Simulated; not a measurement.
## Cr2CS2 MXene monolayer in a perpendicular field

Wanted: the out-of-plane response of the Cr2CS2 MXene monolayer. A positive field points along +c.

Calculated with an electronic-structure code; plane-wave DFT, PBE-D3(BJ), built-in PAW (set soft_1); PAW set soft_1.

### Step 1. The starting structure

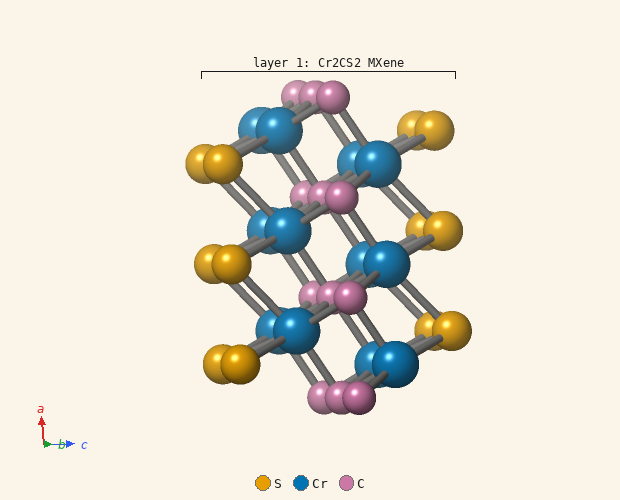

Start, viewed from the side, with the c axis across the page; sulfur orange, chromium blue, carbon pink. 3×2×1 cells are drawn. Some periodic images of atoms are drawn too.

The cell holds 5 atoms: 2 S, 2 Cr and 1 C. Cell: a = 2.836 Å, b = 2.836 Å, c = 41.971 Å, α = 90.0°, β = 90.0°, γ = 120.0°. Vacuum lies along c.

### Step 2. Relaxation

The starting cell is a guess, so the in-plane lattice and the atoms are relaxed first, with the slab cut off from its images along the normal.

Input file input.yaml:

```yaml
crystal:
  lattice:
    - [2.835976, 0.0, 0.0]
    - [-1.417988, 2.4560272605, 0.0]
    - [0.0, 0.0, 41.9713777367]
  atoms:
    - { symbol: S, position: [0.3333333333, 0.6666666667, 0.4348201318] }
    - { symbol: Cr, position: [0.6666666667, 0.3333333333, 0.4733389602], spin: 2.0 }
    - { symbol: C, position: [0.0, 0.0, 0.5] }
    - { symbol: Cr, position: [0.3333333333, 0.6666666667, 0.5266610398], spin: 2.0 }
    - { symbol: S, position: [0.6666666667, 0.3333333333, 0.5651798682] }
  periodic: [true, true, false]
magnetization:
  spin_polarized: true
kpoints:
  mp_grid: { grid: [12, 12, 1] }
hamiltonian:
  xc: pbe
  dispersion: d3bj
  pseudopotentials: { kind: paw, paw: { folder: soft_1 } }
scf:
  occupations: { method: fermi_dirac, width: 0.05 }
  convergence: { dr2_threshold: 1.0e-09 }
relax:
  f_tol: 0.004
  max_steps: 90
  cell: {}
output:
  write_potential: true
  write_density: true
  volumetric_format: npy
```

On the command line:

```console
dft run input.yaml --threads 2 --pin off --max-ram 3072MiB --backend cpu --events-out ev --progress --plain --runs-dir out
```

Numbers of over 12 decimals in the logs are rounded to 6 here.

The log of the run:

```text
Warning: relax.cell: scf.convergence.dr2_threshold = 1e-9 eV is looser than the 2.08887294505e-10 eV advised for a relaxation that steers and ends on the stress (1e-10 eV for each atom of the cell: 5, times the square of relax.cell.stress_2d_tol = 0.05 N/m over 15.5 Å (the atoms' height at the walk's start and 5 Å past either face), 3.232e-2 GPa, over a crystal's default 0.05). What an SCF threshold leaves in a stress goes as its square root, and in the free energy as the threshold itself, and one threshold admits the most on a small cell: [figures from the program's tests cut] Set scf.convergence.dr2_threshold to 2.08887294505e-10 eV or tighter. [rest of the remark cut]
Engine: dft, aarch64-unknown-linux-gnu
Pseudopotentials: kind: paw
Pseudopotential: S, paw, valence charge 6, recommended cutoff 420 eV (normal), soft_1/S.paw
Pseudopotential: Cr, paw, valence charge 14, recommended cutoff 420 eV (normal), soft_1/Cr.paw
Pseudopotential: C, paw, valence charge 4, recommended cutoff 420 eV (normal), soft_1/C.paw
Functional definition: PBE
  parameter kappa = 0.804
  parameter beta = 0.066725
  exchange = pbe_x(kappa = kappa, mu = beta*pi^2/3)
  correlation = pbe_c(beta = beta)
Crystal: 5 atoms, lattice volume = 292.340 Å³
Basis set: ecut = 420 eV, 5757 PW (Γ), exchange–correlation on 40×40×576 points (8 copies of the dense FFT grid, shifted against one another)
Bands: 29, of which v1, the nominal top of the filled ones, is band 22 counted from 1 (21 counted from 0)
Symmetry: 12 space group operations
Space group: P-3m1 (ITA 164), of the structure as read, at distance tolerance 6.6e-5 Å
Magnetic group: BNS 164.85 (UNI 1315), of the structure as read, at distance tolerance 6.6e-5 Å
k-points: 19 of 144
Non-local potential: S, projectors of the file, l = 0: 2, l = 1: 2, l = 2: 1
Non-local potential: Cr, projectors of the file, l = 0: 3, l = 1: 2, l = 2: 3, l = 3: 1
Non-local potential: C, projectors of the file, l = 0: 2, l = 1: 2, l = 2: 1
PAW form: soft (Blöchl's): semilocal exchange-correlation on the pseudo side does not see the compensation charge
PAW one-centre angular grid: S, 110 points (default); XC on 64 Gauss nodes
PAW one-centre angular grid: Cr, 590 points (default); XC on 64 Gauss nodes
PAW one-centre angular grid: C, 110 points (default); XC on 64 Gauss nodes
Initial density: superposition of atomic densities (neutral atoms: chi_scale 0, normalization atom)
Starting moments: Σ|m| = 4 μB on 2 of 5 sites
Initial wavefunctions: pseudopotential atomic-orbital guess
Functional: x = pbe(κ = 0.804, μ = 0.219515), c = pbe(β = 0.066725)
SCF iter   1: F=—  HF=-8820.968422 eV  |F-HF|=—  |Δ(HF+E_count)|=         —  Δρ=5.88e-2 (↑5.88e-2 ↓3.94e-2)  dr2=3.11e1  dr2_m=6.72e-1  M=2.093 μB ∫|m|=2.737 μB  β_m=0.30  ethr=3.10e-3  ⟨swp⟩=19.4  Hψ=10599  notcnv=0
Mixer restart at iter 1: flushing history
preconditioner: auto → LDOS  [metal: Δε(μ)=0.027 eV  Ē_g=8.879 eV  σ=0.050 eV  W_gap=0.14  n_scr=26 (ndim 8)  ℏωp=11.5 eV  f_vac=0.775  D(μ)=2.68/eV (n_scr^D=16)]
spin=Collinear: LDOS preconditioning applied to the charge; magnetization (m = ρ↑ − ρ↓) channel mixes plain (no charge-response kernel on spin).
SCF iter   2: F=—  HF=-8815.371593 eV  |F-HF|=—  |Δ(HF+E_count)|=    5.60e0  Δρ=3.13e-2 (↑3.13e-2 ↓2.38e-2)  dr2=1.04e1  dr2_m=2.28e-1  M=2.090 μB ∫|m|=2.821 μB  β_m=0.47  ethr=3.10e-3  ⟨swp⟩=4.5  Hψ=3021  notcnv=0  defer=33
SCF iter   3: F=—  HF=-8813.064288 eV  |F-HF|=—  |Δ(HF+E_count)|=    2.31e0  Δρ=5.41e-3 (↑5.41e-3 ↓5.24e-3)  dr2=1.13e-1  dr2_m=3.01e-2  M=1.971 μB ∫|m|=2.689 μB  β_m=0.52  ethr=3.10e-3  ⟨swp⟩=5.1  Hψ=3557  notcnv=0  defer=33
SCF iter   4: F=—  HF=-8813.168961 eV  |F-HF|=—  |Δ(HF+E_count)|=         —  Δρ=9.80e-3 (↑9.80e-3 ↓8.38e-3)  dr2=1.91e-2  dr2_m=2.14e-1  M=1.502 μB ∫|m|=1.988 μB  β_m=0.52  ethr=2.56e-4  ⟨swp⟩=4.0  Hψ=3051  notcnv=0  defer=30
SCF iter   5: F=—  HF=-8813.180213 eV  |F-HF|=—  |Δ(HF+E_count)|=   1.13e-2  Δρ=6.50e-3 (↑6.50e-3 ↓5.31e-3)  dr2=6.69e-3  dr2_m=9.17e-2  M=1.410 μB ∫|m|=1.833 μB  β_m=0.76  ethr=4.35e-5  ⟨swp⟩=2.9  Hψ=2154  notcnv=0  defer=30
SCF iter   6: F=—  HF=-8813.177446 eV  |F-HF|=—  |Δ(HF+E_count)|=   2.77e-3  Δρ=1.23e-3 (↑4.25e-4 ↓1.23e-3)  dr2=2.84e-3  dr2_m=1.68e-3  M=1.234 μB ∫|m|=1.531 μB  β_m=0.87  ethr=1.52e-5  ⟨swp⟩=3.6  Hψ=2891  notcnv=0  defer=30
SCF iter   7: F=—  HF=-8813.179561 eV  |F-HF|=—  |Δ(HF+E_count)|=   2.11e-3  Δρ=3.57e-4 (↑3.57e-4 ↓3.00e-4)  dr2=3.99e-4  dr2_m=2.48e-4  M=1.181 μB ∫|m|=1.447 μB  β_m=0.88  ethr=6.45e-6  ⟨swp⟩=4.9  Hψ=2701  notcnv=0  defer=14
SCF iter   8: F=—  HF=-8813.179634 eV  |F-HF|=—  |Δ(HF+E_count)|=   7.30e-5  Δρ=9.33e-5 (↑7.26e-5 ↓9.33e-5)  dr2=4.34e-5  dr2_m=1.23e-5  M=1.174 μB ∫|m|=1.435 μB  β_m=0.94  ethr=9.07e-7  ⟨swp⟩=3.4  Hψ=2223  notcnv=0  defer=14
SCF iter   9: F=—  HF=-8813.179680 eV  |F-HF|=—  |Δ(HF+E_count)|=   4.63e-5  Δρ=2.53e-5 (↑2.53e-5 ↓1.88e-5)  dr2=6.25e-6  dr2_m=2.34e-7  M=1.170 μB ∫|m|=1.430 μB  β_m=0.97  ethr=9.86e-8  ⟨swp⟩=3.4  Hψ=2504  notcnv=0  defer=14
SCF iter  10: F=—  HF=-8813.179683 eV  |F-HF|=—  |Δ(HF+E_count)|=   2.97e-6  Δρ=8.06e-6 (↑8.06e-6 ↓5.77e-6)  dr2=3.89e-7  dr2_m=6.18e-8  M=1.170 μB ∫|m|=1.429 μB  β_m=0.88  ethr=1.42e-8  ⟨swp⟩=3.6  Hψ=2536  notcnv=0  defer=14
SCF iter  11: F=—  HF=-8813.179683 eV  |F-HF|=—  |Δ(HF+E_count)|=   2.80e-8  Δρ=2.09e-6 (↑2.09e-6 ↓1.82e-6)  dr2=1.65e-8  dr2_m=5.93e-9  M=1.170 μB ∫|m|=1.429 μB  β_m=0.88  ethr=8.84e-10  ⟨swp⟩=3.7  Hψ=2611  notcnv=0  defer=14
SCF iter  12: F=—  HF=-8813.179683 eV  |F-HF|=—  |Δ(HF+E_count)|=   5.03e-9  Δρ=7.09e-7 (↑5.76e-7 ↓7.09e-7)  dr2=4.96e-9  dr2_m=2.98e-10  M=1.170 μB ∫|m|=1.429 μB  β_m=0.81  ethr=3.75e-11  ⟨swp⟩=3.5  Hψ=2625  notcnv=0  defer=14
SCF iter  13: F=—  HF=-8813.179683 eV  |F-HF|=—  |Δ(HF+E_count)|=  6.46e-10  Δρ=2.25e-7 (↑1.04e-7 ↓2.25e-7)  dr2=1.06e-10  dr2_m=5.05e-11  M=1.170 μB ∫|m|=1.429 μB  β_m=0.90  ethr=1.13e-11  ⟨swp⟩=3.7  Hψ=2652  notcnv=0  defer=14
SCF iter  14: F=-8813.179683 eV  HF=-8813.179683 eV  |F-HF|=2.62e-10  |Δ(HF+E_count)|=   4.99e-9  Δρ=3.77e-8 (↑2.93e-8 ↓3.77e-8)  dr2=5.88e-12  dr2_m=1.57e-12  M=1.170 μB ∫|m|=1.429 μB  ethr=1.00e-12  ⟨swp⟩=8.1  Hψ=8190  notcnv=0
SCF 1 converged in 14 iterations: F = -8813.179683 eV  dr2 = 5.88e-12
  greatest PAW one-centre occupation: 1.000 electrons in one spin orbital (limit 2), on the Cr atom at site 3 (counted from 0), in its partial waves of l = 0
[...]
iter 1 solved again at ethr=2.48e-7 eV; its pass at ethr=3.10e-3 eV (dr2=1.09e-4 eV) is discarded
SCF iter   1: F=—  HF=-8813.528825 eV  |F-HF|=—  |Δ(HF+E_count)|=         —  Δρ=3.03e-5 (↑3.03e-5 ↓2.46e-5)  dr2=2.40e-7  dr2_m=2.69e-8  M=1.544 μB ∫|m|=1.953 μB  β_m=0.65  ethr=2.48e-7  ⟨swp⟩=6.5  Hψ=14581  notcnv=0
preconditioner: auto → LDOS  [metal: Δε(μ)=0.035 eV  Ē_g=7.222 eV  σ=0.050 eV  W_gap=0.17  n_scr=22 (ndim 8)  ℏωp=10.8 eV  f_vac=0.787  D(μ)=3.96/eV (n_scr^D=18)]
spin=Collinear: LDOS preconditioning applied to the charge; magnetization (m = ρ↑ − ρ↓) channel mixes plain (no charge-response kernel on spin).
SCF iter   2: F=—  HF=-8813.530038 eV  |F-HF|=—  |Δ(HF+E_count)|=   1.21e-3  Δρ=1.06e-5 (↑1.06e-5 ↓8.64e-6)  dr2=4.49e-8  dr2_m=3.05e-9  M=1.544 μB ∫|m|=1.953 μB  β_m=0.61  ethr=5.46e-10  ⟨swp⟩=4.6  Hψ=3470  notcnv=0
SCF iter   3: F=—  HF=-8813.530386 eV  |F-HF|=—  |Δ(HF+E_count)|=   3.48e-4  Δρ=1.92e-6 (↑1.92e-6 ↓1.44e-6)  dr2=1.18e-8  dr2_m=4.40e-10  M=1.544 μB ∫|m|=1.953 μB  β_m=0.53  ethr=1.02e-10  ⟨swp⟩=4.6  Hψ=2987  notcnv=0
SCF iter   4: F=—  HF=-8813.530412 eV  |F-HF|=—  |Δ(HF+E_count)|=   2.67e-5  Δρ=2.30e-7 (↑2.30e-7 ↓1.65e-7)  dr2=4.54e-10  dr2_m=1.47e-11  M=1.544 μB ∫|m|=1.953 μB  β_m=0.60  ethr=2.69e-11  ⟨swp⟩=3.8  Hψ=2338  notcnv=0
iter 5 met the thresholds in force, and the SCF goes on: an eigenvalue changes by 0.39 meV, over its tolerance of 0.06 meV (output.eigenvalues, Limitations)
SCF iter   5: F=-8813.530413 eV  HF=-8813.530413 eV  |F-HF|=1.31e-8  |Δ(HF+E_count)|=   9.13e-7  Δρ=1.63e-7 (↑1.63e-7 ↓1.20e-7)  dr2=4.36e-10  dr2_m=2.33e-12  M=1.544 μB ∫|m|=1.953 μB  β_m=0.70  ethr=1.03e-12  ⟨swp⟩=13.1  Hψ=9580  notcnv=0
iter 6 met the thresholds in force, and the SCF goes on: an eigenvalue changes by 0.45 meV, over its tolerance of 0.05 meV (output.eigenvalues, Limitations)
SCF iter   6: F=-8813.530413 eV  HF=-8813.530413 eV  |F-HF|=2.80e-8  |Δ(HF+E_count)|=   1.43e-8  Δρ=1.96e-8 (↑1.96e-8 ↓1.75e-8)  dr2=2.09e-12  dr2_m=1.11e-13  M=1.544 μB ∫|m|=1.953 μB  β_m=1.00  ethr=1.00e-12  ⟨swp⟩=8.5  Hψ=6788  notcnv=0
Mixer restart at iter 6: flushing history
SCF iter   7: F=-8813.530413 eV  HF=-8813.530413 eV  |F-HF|=9.11e-10  |Δ(HF+E_count)|=   2.80e-8  Δρ=1.99e-7 (↑1.99e-7 ↓1.24e-7)  dr2=1.05e-9  dr2_m=5.24e-12  M=1.544 μB ∫|m|=1.953 μB  β_m=1.00  ethr=1.00e-12  ⟨swp⟩=2.0  Hψ=1308  notcnv=0  κ⁻¹=1.0e0(r=1)
SCF iter   8: F=-8813.530413 eV  HF=-8813.530413 eV  |F-HF|=1.76e-10  |Δ(HF+E_count)|=  2.00e-11  Δρ=5.10e-8 (↑5.10e-8 ↓3.50e-8)  dr2=3.79e-11  dr2_m=2.76e-13  M=1.544 μB ∫|m|=1.953 μB  ethr=1.00e-12  ⟨swp⟩=9.1  Hψ=6578  notcnv=0
SCF 9 converged in 8 iterations: F = -8813.530413 eV  dr2 = 3.79e-11
relax step   9: F+E_penalty+E_count = -8813.53041313 eV  Δ(F+E_penalty+E_count) = -6.947e-5 eV  max|allowed force component| = 8.789e-4 eV/Å  Δτ_max = 0.0000 Å  P = +0.027 N/m  Ω = 329.132 Å³  fix = [c, alpha, beta]  reactions: c +0.000 N/m  stress off target by 2.74e-2 N/m on what of the cell is left free  SCF on the basis re-selected at this cell (its energy is not comparable with the rows above)  (8 SCF iters)
basis re-selected at this cell: Δ(F+E_penalty+E_count) = -6.947e-5 eV, ΔP = -0.000 N/m vs the last step (what re-selecting the basis moved, of the pressure what is left beyond the Pulay correction that the steps carried, after the strain that the cell walked since its last selection, with what the two solves' SCF thresholds leave and, on support functions, any second-order correction that the steps lacked; it is no m [...]
WARN: The output density's exchange-correlation potential varies sharply where the density is thin. Do not read a vacuum level from v_tot or v_xc, or from such a field of the output density. On a cell that repeats whose density bears no net charge and no dipole along the vacuum's axis use v_es (v_loc + v_h of the components); under efield.dipole_correction with no amplitude use v_es + v_field, which holds any externa [...]
an SCF from antiferromagnetic starting moments (0.00, -2.00, 0.00, 2.00, 0.00 Bohr magnetons, atom by atom) was not made, so that it is not known whether that order lies lower: the deck asks for what bars it, or types moments that do (magnetization.spin_polarized, in the input reference, names some of the keys), or the run goes by scf.lower_state_search: light, the default, which as a rule tries one only behind a clo [...]
SCF converged after 8 iterations
an eigenvalue changed by more than its tolerance at an iteration that met the thresholds in force, so the SCF went on 2 times, its first undamped step at iteration 6: the last check found none over its tolerance
Magnetization: 1.5444 μB (22.7722 up, 21.2278 down)
Absolute magnetization: 1.9528 μB (∫|ρ↑−ρ↓|, with the PAW one-centre terms)
Spin contamination: 0.0428 ħ² per cell (⟨S²⟩ above its minimum at these occupations)
Per-site moments (μB) at R_I (Å): [(-0.044766, 0.958643), (0.746809, 0.831961), (-0.073290, 0.831961), (0.746809, 0.831961), (-0.044766, 0.958643)]
Free energy (F): -8813.530413 eV
Harris-Foulkes:  -8813.530413 eV  (|F-HF|=1.76e-10)
Internal energy: -8813.499093 eV  (E = F + TS)
E sigma→0 (E₀):  -8813.514753 eV
Entropy (-TS):   -0.031320 eV (-6.264 meV/atom)
Fermi energy:    -5.367130 eV
--- Per-component energies (eV) ---
  E_band       = -1197.882397
  E_kinetic    = 905.828819
  E_local      = -195550.063006  (includes V_loc(G=0)·N_el)
  E_nonlocal   = 176.565429
  E_hartree    = 97177.586050
  E_xc         = -458.298366
  E_vxc        = -520.810976  (∫ρ·V_xc dr)
  E_paw        = -3753.234524  (= ΣΔE_a)
  E_vpaw       = -564.577760  (= ΣTr[D̂ρ^β])
  E_aug_tail   = 0.001830  (compensation charges beyond the density's cutoff)
  E_ewald      = 92689.621492
  E_disp       = -1.506817  (pairwise vdW)
  E_smearing   = -0.031320  (= −TS)
  E_closure    = -0.000000  (closes the sum)
  Σ components = -8813.530413   (vs F -8813.530413, Δ=0.00e0)
--- Forces (eV/Å), atoms counted from 1 ---
  atom   1  S     -0.00000000    -0.00000000    -0.00053439
  atom   2  Cr    -0.00000000    -0.00000000    -0.00087890
  atom   3  C      0.00000000    -0.00000000     0.00000000
  atom   4  Cr     0.00000000     0.00000000     0.00087890
  atom   5  S      0.00000000     0.00000000     0.00053439
  max |Σ_I F_I| component: 1.85e-17 eV/Å
--- 2D stress c σ (N/m, compression-positive) ---
        0.027409       0.000000      -0.000000
       -0.000000       0.027409      -0.000000
       -0.000000      -0.000000       0.000000
  P = ½ c Tr σ = 0.0274 N/m
--- Band table (eV; the first three rows and the last of 38) ---
  k-point 0 ↑: bands = [... 18 lower, -7.0589, -7.0589, -6.5837, -5.6038, -5.6038, -4.3222, -4.3222, -3.4459, ... 3 higher]
  k-point 1 ↑: bands = [... 18 lower, -7.2094, -7.1056, -6.6589, -5.6367, -5.5820, -4.5925, -4.2505, -3.4491, ... 3 higher]
  k-point 2 ↑: bands = [... 18 lower, -7.3252, -7.2600, -6.9191, -5.7707, -5.5993, -4.8565, -4.1692, -4.0915, ... 3 higher]
  k-point 18 ↓: bands = [... 18 lower, -8.6163, -8.6163, -5.2129, -4.9671, -4.9671, -4.0322, -4.0322, -3.8490, ... 3 higher]
  the weakly bound empty levels are not read free of the cell's end (no_gap_told)
--- Relaxed structure (7 steps of the walk, 7 accepted, 2 SCFs on fresh bases) ---
  F+E_penalty+E_count = -8813.53041313 eV   max|allowed force component| = 8.789e-4 eV/Å   (the final SCF, on the basis selected at the relaxed cell)
  cell:  # Å, volume = 329.1315 Å³
    - [3.009143, 0.0, 0]
    - [-1.504571, 2.605994, 0]
    - [0, 0, 41.9713777367]
  atoms:
    - { symbol: S, position: [0.333333, 0.666667, 0.438815] }
    - { symbol: Cr, position: [0.666667, 0.333333, 0.475592] }
    - { symbol: C, position: [0, 0, 0.5] }
    - { symbol: Cr, position: [0.333333, 0.666667, 0.524408] }
    - { symbol: S, position: [0.666667, 0.333333, 0.561185] }
```

Run time: 1.9 min. Hardware: 2 threads of Arm Neoverse V2, shared host; peak memory 0.78 GiB; 3.6 min of CPU time.

Step by step:

```tsv
step	energy less that of the first step (eV)	largest force component (eV/Å)	volume (Å³)
1	0.0000	0.0862	292.34
2	-0.2582	0.1860	310.74
3	-0.3367	0.1006	331.00
4	-0.3408	0.0807	328.32
5	-0.3413	0.0133	328.48
6	-0.3413	0.0003	328.56
7*	-0.3506	0.0013	328.56
8	-0.3507	0.0009	329.13
9*	-0.3507	0.0009	329.13
```

Relaxation steps marked * repeat the geometry before them on a plane-wave basis chosen anew for their cell, so energy and pressure can jump there.

The run keeps the 12 symmetry operations that it works with, so distortions that break them were not tested.

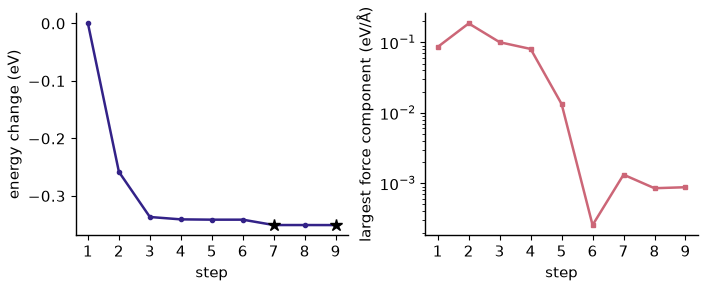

Energy and largest force along the relaxation. Stars mark steps on a basis chosen anew.

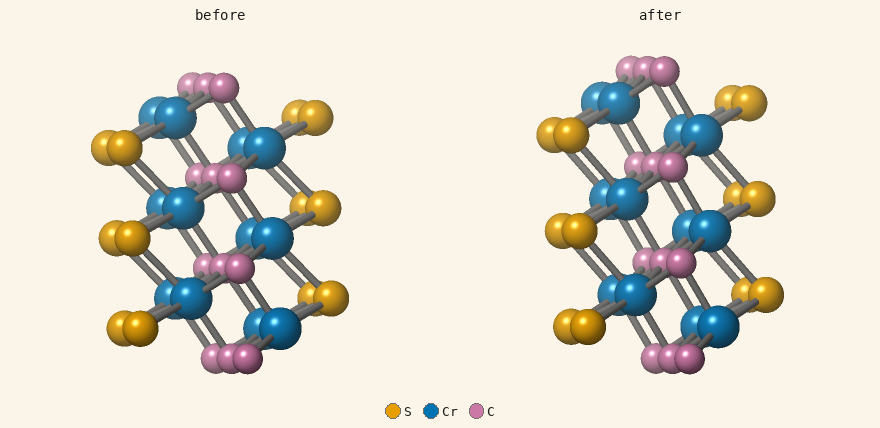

Before and after, at one scale.

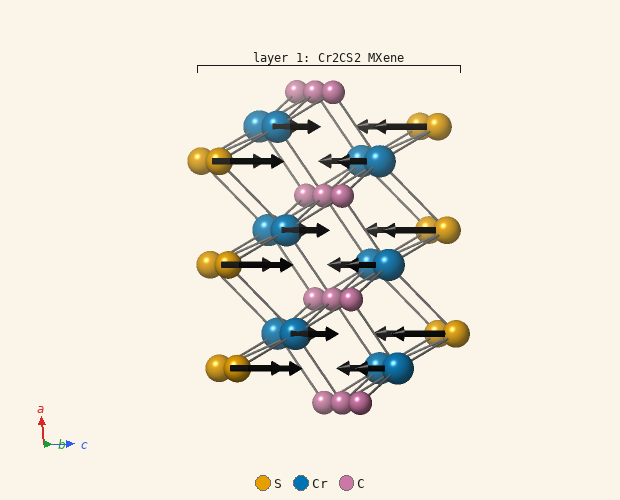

Displacements in the relaxation, exaggerated, measured against the changing cell; the longest in the cell stands for 0.17 Å. 3×2×1 cells are drawn. Some periodic images of atoms are drawn too.

```tsv
cell as run	before	after	change
a (Å)	2.836	3.009	+6.1 %
b (Å)	2.836	3.009	+6.1 %
```

The atoms that moved most (Å, along periodic axes as changes of fractional coordinates times the final cell, across vacuum about the mean position):

```tsv
atom	dx	dy	dz	length
S1	0.000	0.000	0.168	0.168
S5	0.000	0.000	-0.168	0.168
Cr2	0.000	0.000	0.095	0.095
Cr4	0.000	0.000	-0.095	0.095
```

The relaxed structure:

```xyz
5
Lattice="3.0091 0.0000 0.0000 -1.5046 2.6060 0.0000 0.0000 0.0000 41.9714" Properties=species:S:1:pos:R:3
S     0.0000    1.7373   18.4177
Cr    1.5046    0.8687   19.9612
C     0.0000    0.0000   20.9857
Cr    0.0000    1.7373   22.0101
S     1.5046    0.8687   23.5537
```

This step gave:

```
energy at zero smearing : -8813.5148 eV
total moment            : 1.544 μB
site moments            : -0.04477, 0.7468, -0.07329, 0.7468, -0.04477 μB
```

Site moment by atom:

```tsv
atom	site moment (μB)
S1	-0.045
Cr2	0.747
C3	-0.073
Cr4	0.747
S5	-0.045
```

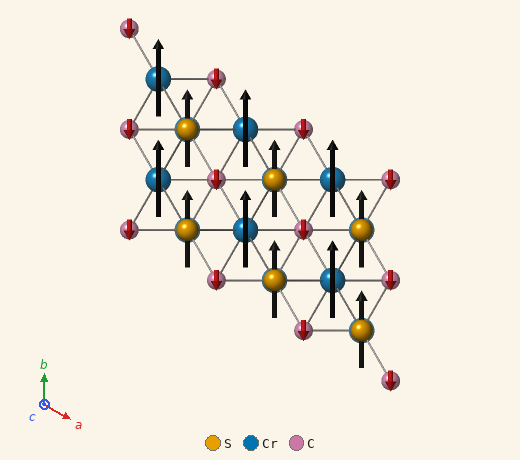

Site moment as arrows, the longest 0.747 μB. Up and down stand for the sign. Arrows give size and sign along the axis of quantisation, drawn up and down the page. Each arrow also spans its atom, so small moments look longer than they are. The two directions have two colours. 3×2×1 cells are drawn. Some periodic images of atoms are drawn too.

The lattice constant a goes from 2.836 to 3.009 Å.

[end of part 1 of 3]

[Logs are printed without paths, hosts, clocks, repeated set-up lines and the standing remarks that a program may print on its own settings, such as how far it seeks lower states.]

[Hosts, paths, dates, database ids (printed as entryN), source tags and the programs' standing remarks are cut or masked in the printed files.]

[Maps of the electrostatic potential energy from the program leave out the sawtooth potential of an applied field or a dipole correction, so their vacuum need not be flat; planar profiles and work functions include it.]
